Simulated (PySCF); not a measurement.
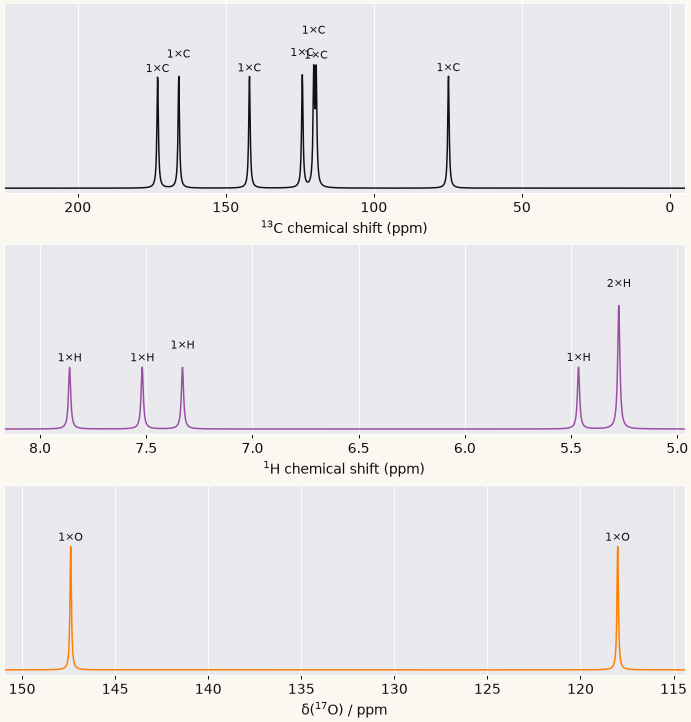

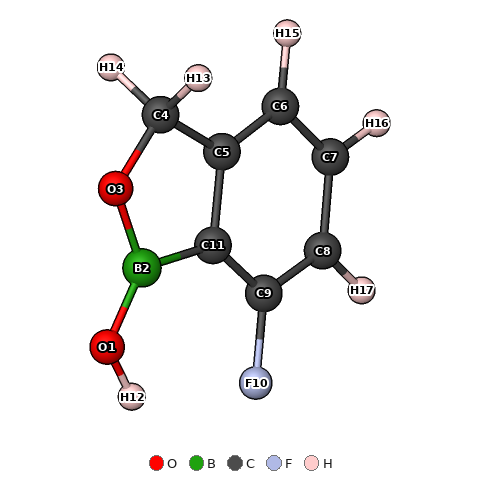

Spectrum and numbered structure of C₇H₆BFO₂, SMILES OB1OCc2cccc(F)c21. GIAO shifts, PBE0/pcSseg-1 (IEF-PCM methanol), PySCF, at a PBE0-D3(BJ)/def2-SVP geometry (no frequency check), against TMS for ¹³C, TMS for ¹H and H₂O for ¹⁷O computed at the same level (¹⁷O: a single water molecule, while the usual scale starts at liquid water and gives values some tens of ppm lower). fully decoupled, line heights follow the number of nuclei, widths are arbitrary (no quadrupolar broadening); values of one conformer, averaged over methyl-type rotors and exact or near symmetry. Protons on N, O or S are those of the isolated molecule, without hydrogen bonds to neighbours or exchange.

### Which ¹³C nuclei are the least shielded, and which the most?

Least shielded: C9 at 173.0 ppm. Most shielded: C4 at 74.8 ppm.

### Which atoms give which ¹H line?

```csv
δ (ppm),nuclei,atoms
7.86,1,H16
7.52,1,H15
7.33,1,H17
5.46,1,H12
5.28,2,"H13, H14"
```

### Which atoms give which ¹⁷O line?

| δ (ppm) | nuclei | atoms |
| --- | --- | --- |
| 147.4 | 1 | O3 |
| 118.0 | 1 | O1 |

The PBE0/pcSseg-1 NMR shielding run behind this (17 atoms in its input) took 34 s (wall time) on one thread of AMD EPYC 7B13, with a peak memory of 1.1 GiB. The host was shared, so the time is rough.
